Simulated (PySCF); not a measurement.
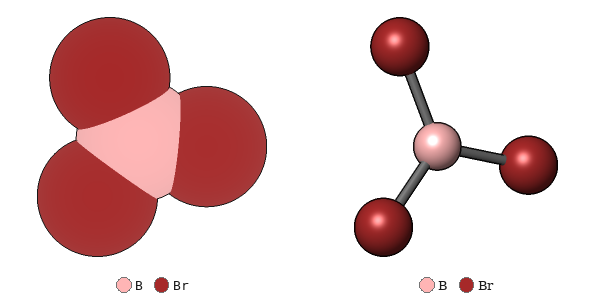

Two views of one molecule.

The geometry was computed by an optimisation with B3LYP/def2-SVP.

Which formula does it have?

Answer. BBr₃, 4 atoms: 1 boron and 3 bromine.

How many sets of symmetry-equivalent atoms are there?

Answer. 2: 1 B, 3 Br.

What is its SMILES?

Answer. BrB(Br)Br

Count the bonded pairs by element.

Answer. 3 B–Br.

More results for the same structure follow; atom numbers are the same in all pictures, views and colours differ.

Geometry

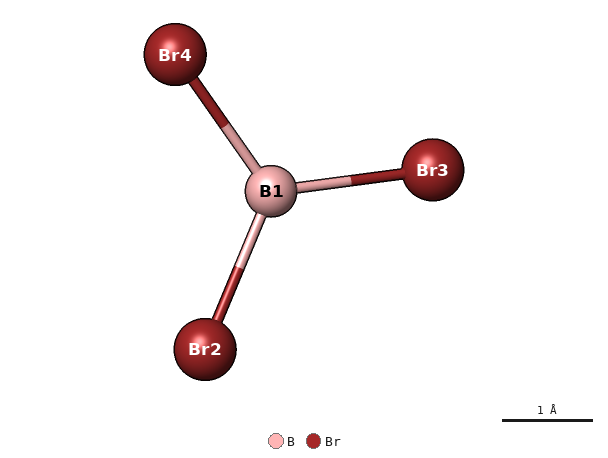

Give the bond lengths.

```json
{"bond": "B1–Br2", "length (Å)": "1.912", "order": "single"}
{"bond": "B1–Br3", "length (Å)": "1.912", "order": "single"}
{"bond": "B1–Br4", "length (Å)": "1.912", "order": "single"}
```

Vibrations

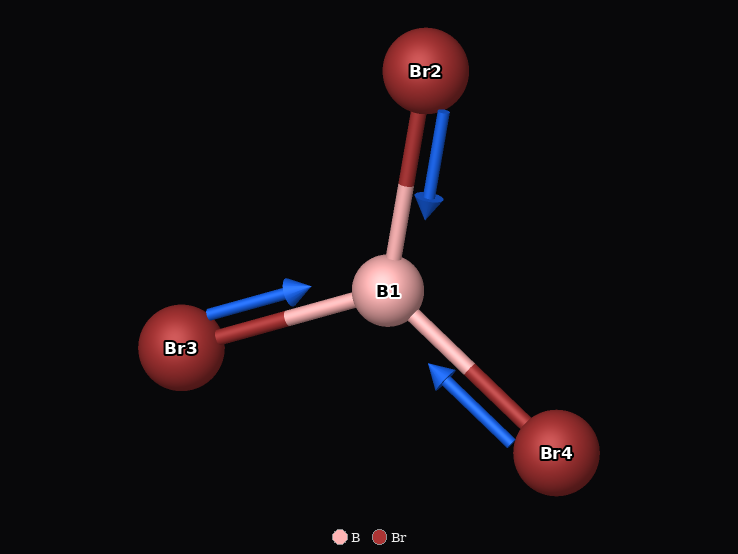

The arrows show one normal mode. Harmonic vibrations computed with RKS-based B3LYP, B def2-SVP, Br def2-SVP; non-relativistic; density fitting (PySCF 2.14.0) at a stationary point of the same level.

Describe the motion.

Answer. Mostly in-phase stretching of 3 B–Br bonds.

Estimate its harmonic wavenumber.

Answer. 280 cm⁻¹, symmetry a1' in D3h, infrared intensity 0.0 km/mol; it is mode 3 of 6 counted from the lowest.

Charges

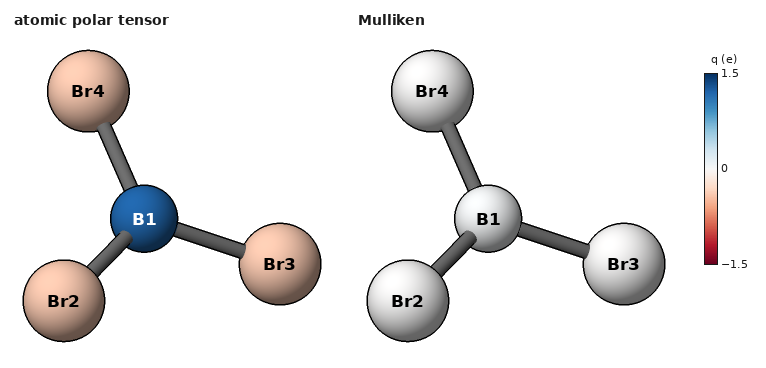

Atomic charges of one calculation by 2 schemes, on one colour scale. Method: B3LYP/def2-SVP (PySCF 2.14.0).

Which scheme gives the most polar picture (largest mean size of the charges)?

Answer. The atomic polar tensor charges are the largest in size here.

List the charges (e), one line for each set of equivalent atoms.

```json
{"atom": "B1", "atomic polar tensor": "1.19", "Mulliken": "0.03"}
{"atom": "Br2, Br3, Br4", "atomic polar tensor": "−0.40", "Mulliken": "−0.01"}
```

Thermal motion

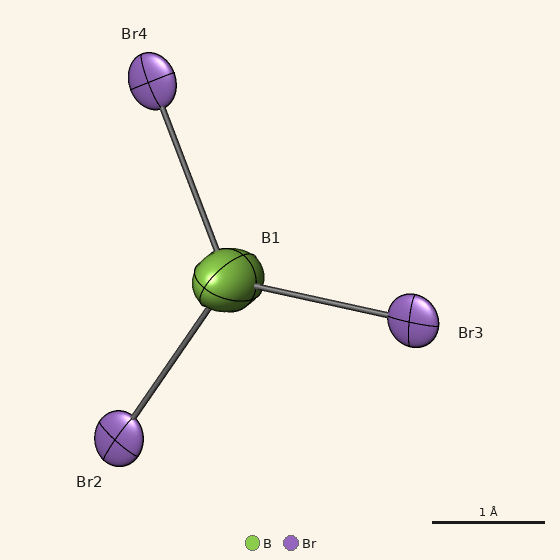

Displacement ellipsoids at the 50 % level, enlarged 3 times, from the internal vibrations of the free molecule (harmonic, no overall translation or rotation; no half-axis is drawn under 0.075 Å). Vibrations computed with RKS-based B3LYP, B def2-SVP, Br def2-SVP; non-relativistic; density fitting (PySCF 2.14.0). Temperature: 600 K.

List U_eq and the three principal root-mean-square amplitudes for each kind of atom.

```csv
atom,U_eq (Å²),rms amplitudes (Å)
B1,0.0055,"0.062, 0.062, 0.095"
"Br2, Br3, Br4",0.0020,"0.004, 0.052, 0.056"
```

Mulliken values depend strongly on the basis set and can even reverse the polarity of a bond.

The PySCF run behind this (4 atoms in its input) took 43 s of wall time on 4 threads (processor not recorded).
